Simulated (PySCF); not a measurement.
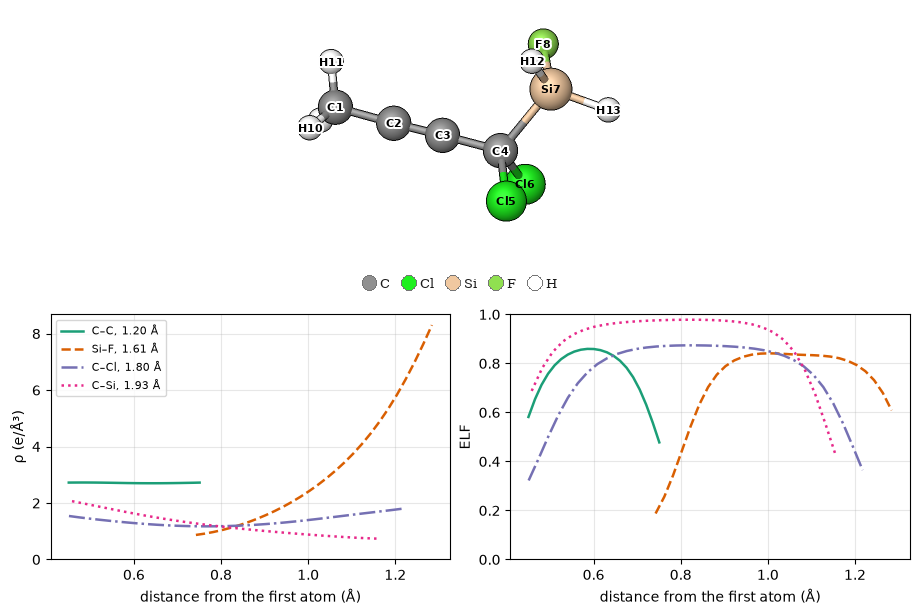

Figure 1: C₄H₅Cl₂FSi (SMILES CC#CC(Cl)(Cl)[SiH2]F). Electron density and ELF along straight lines between neighbouring atoms. The curves leave out the atomic cores. The structure is drawn too.

Geometry: GFN2-xTB.

Level of theory: B3LYP/def2-SVPD, SCF density, gas phase in PySCF.

Input file:

```
{"job": {"kind": "uv", "xc": "B3LYP", "basis": "def2-SVPD", "nstates": 8, "ntriplets": 3}, "charge": 0, "multiplicity": 1}
C      2.776540    -0.133454     0.605110
C      1.411491    -0.296508     0.168350
C      0.267904    -0.402289    -0.184168
C     -1.087559    -0.553694    -0.605769
Cl    -1.138406    -0.640242    -2.410138
Cl    -1.743562    -2.105936     0.037463
Si    -2.281105     0.863356    -0.072026
F     -2.178954     0.955239     1.527098
H      3.080001    -0.995227     1.198523
H      3.433641    -0.049974    -0.259925
H      2.868276     0.766893     1.211848
H     -1.777480     2.126199    -0.577106
H     -3.635174     0.466121    -0.393688
```

Run with:

```sh
OMP_NUM_THREADS=1 python probes_run.py task.json out
```

Q: Compare the contacts.

A: C–C (1.20 Å): ρ at the midpoint is about 2.7 e/Å³; the ELF peaks at about 0.85 between the atoms; a short, multiple covalent bond.
Si–F (1.61 Å): ρ at the midpoint is about 1 e/Å³; the ELF peaks at about 0.85 in the valence shell of F, 0.6 Å from its nucleus, and is about 0.45 at the midpoint.
C–Cl (1.80 Å): the density is about 1.3 e/Å³ at the midpoint; the ELF peaks at about 0.85 between the atoms: localised, covalent bonding.
C–Si (1.93 Å): ρ at the midpoint is about 0.93 e/Å³; the ELF peaks at about 1 between the atoms; a shared electron pair.

Cost: the TDDFT B3LYP/def2-SVPD run behind this (13 atoms in its input) took 93 s of wall time on one thread of Arm Neoverse N1, with a peak memory of 0.89 GiB. The host was shared with other jobs, which can slow a run.
